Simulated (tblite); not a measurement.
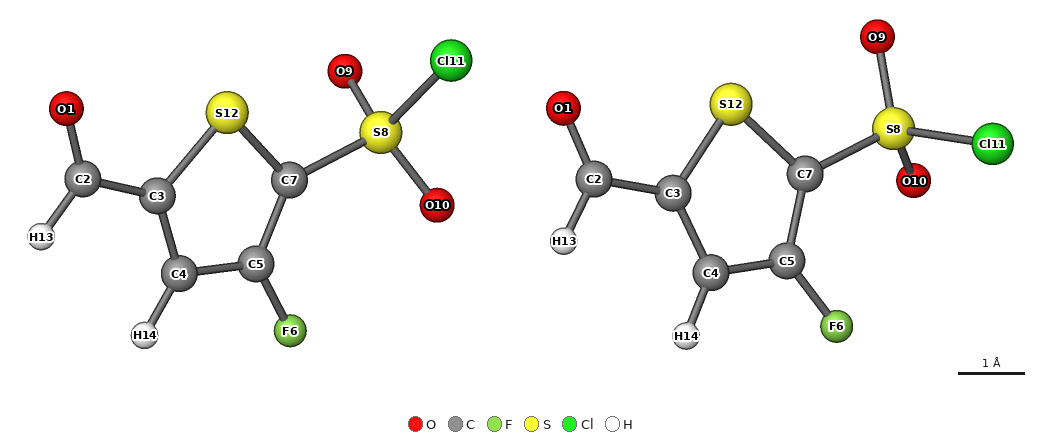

Two geometries of C$_{5}$H$_{2}$ClFO$_{3}$S$_{2}$, drawn at one scale. One is the start of a relaxation, the other its converged end. A ball-and-stick model, seen at a tilt.

Level of theory: GFN2-xTB geometry optimisation, gas phase (tblite). 

Question: Which of the two is the end point?

Answer: The right one is the relaxed one. After 107 geometry steps the energy has fallen by 5.55 kcal/mol. Cl11 moves most after the best rigid fit: 1.31 Å. Largest moves by element: Cl 1.31 Å, O 1.15 Å, F 0.64 Å, H 0.51 Å, S 0.40 Å, C 0.29 Å. Near-neighbour distances that change, for instance: C3–S12 1.704 → 1.738 Å, S8–O10 1.447 → 1.420 Å, S8–O9 1.443 → 1.423 Å, O1–C2 1.221 → 1.201 Å. Among the angles between lasting bonds that change: C7–S8–Cl11 109.2° → 100.6°, C7–S8–O10 105.7° → 111.1°, C5–C7–S8 132.6° → 128.7°. Among other motions, torsion angles change about C7–S8 by about 55°.
